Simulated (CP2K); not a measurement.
# Core excitations of acrylonitrile at the N K edge

The N K edge of one free molecule of acrylonitrile (C₃H₃N), computed by linear-response time-dependent DFT in CP2K (PBE with 45 % exact exchange, aug-cc-pVDZ basis) at a relaxed geometry; the core level is corrected by the GW2X method. Each line is drawn as a Gaussian of 0.5 eV full width. The dashed line marks the ionisation threshold.

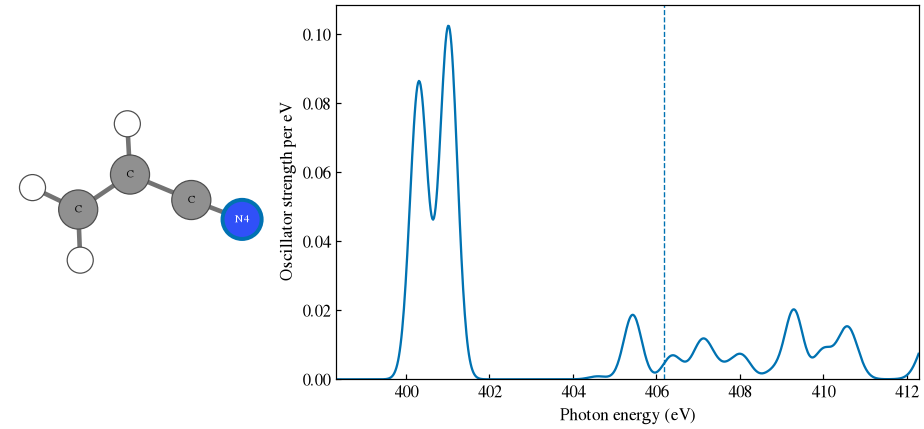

The first maximum lies at 400.3 eV, 5.9 eV below the threshold at 406.2 eV. N 1s lines computed in this way usually lie within about 1 eV of measured ones; vibrations are left out. Above the threshold the continuum is cut into single lines by the finite basis, so their positions mean little.

Measured cost: 13 s on 2 threads of Arm Neoverse V1, shared host (CP2K, core-level spectrum, PBEh(45%), all-electron, C3H3N, 7 atoms, basis aug-cc-pVDZ).
